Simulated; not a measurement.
## Electronic structure of BH7O2Si in real space

Input

```
crystal:
  periodic: [false, false, false]
  atoms:
    - {symbol: B, position_ang: [-0.072847, 0.920455, -0.798133]}
    - {symbol: O, position_ang: [1.470294, 0.990788, -0.796071]}
    - {symbol: H, position_ang: [-0.484494, 0.182811, -1.655989]}
    - {symbol: H, position_ang: [-0.588380, 2.000221, -0.683363]}
    - {symbol: H, position_ang: [1.115326, 0.424566, 0.257730]}
    - {symbol: O, position_ang: [0.001078, 0.175440, 0.592791]}
    - {symbol: Si, position_ang: [-0.664637, -1.327935, 0.866483]}
    - {symbol: H, position_ang: [1.784603, 1.888289, -0.658535]}
    - {symbol: H, position_ang: [-0.240591, -1.750225, 2.222908]}
    - {symbol: H, position_ang: [-0.181640, -2.300443, -0.144793]}
    - {symbol: H, position_ang: [-2.138711, -1.204065, 0.796872]}
basis:
  gaussian: {orbitals: def2-TZVPP}
hamiltonian: {xc: pbe0, dispersion: d4}
output: {orbitals: {seedname: orbitals}}
```

Command:

```sh
dft run in.yaml --threads 4 --pin off --events-out ev --progress --plain --max-ram 9574MiB
```

A transition-state structure; geometry: PBE0-D4/def2-TZVP.

Theory: RKS PBE0-D4/def2-TZVPP.

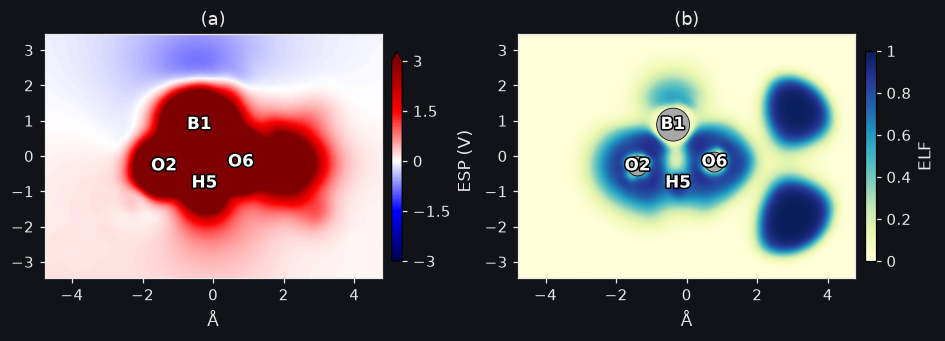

Figure 1. (a) electrostatic potential; (b) ELF on the plane of atoms B1, O6 and H5. Grey discs cover the atomic cores in the ELF map.

Q: What do the fields say about this system?

A:
- The section cuts through B, O and H sites.
- O2···H5 (1.25 Å): the ELF peaks at about 0.85 between the atoms.
- B–O (1.54 Å): the ELF peaks at about 0.90 between the atoms, as expected for a shared but strongly polarised pair.
- In this plane, outside the dense part of the molecule, the potential is most negative (−0.8 V) near H3, which lies off the plane.

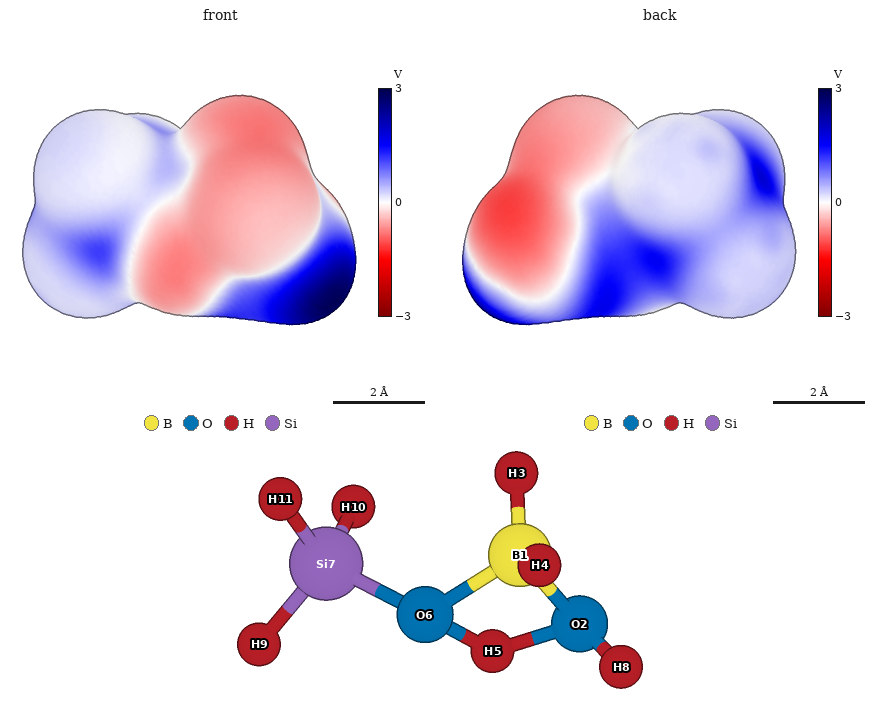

Figure 2. The electrostatic potential painted on the density surface at 0.002 e/bohr³, seen from the front and from behind; red is negative and blue positive. The bare structure is drawn below in the same view.

Q: Where is the surface potential most negative and most positive?

A: The most negative region (about −1.1 V) lies over O2, the most positive (about +2.8 V) over H8. O2 is a likely acceptor of a hydrogen bond.

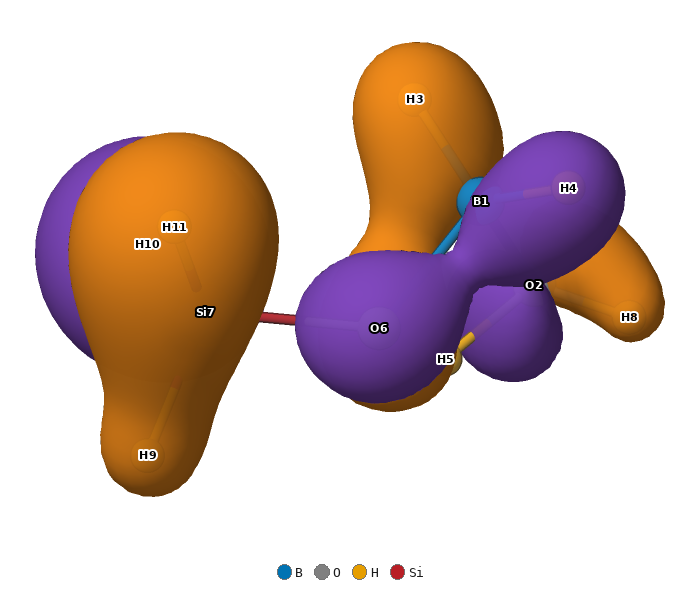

Figure 3. The HOMO−1 at ±0.1 Å⁻³ᐟ² (orange and purple are the two phases), seen at a tilt.

Q: Where does this orbital lie, and at what energy?

A: It lies mainly on Si7 (about 25 %), H10 (about 20 %), O6 (about 15 %), H11 (about 15 %), O2 (about 10 %) and B1 (about 5 %). Its energy is −9.45 eV.

The PBE0-D4/def2-TZVPP run behind this (11 atoms in its input) took 1.6 s (wall time) on 4 threads of Intel Xeon Platinum 8488C. The host was shared, so the time is rough. The program was a development build.
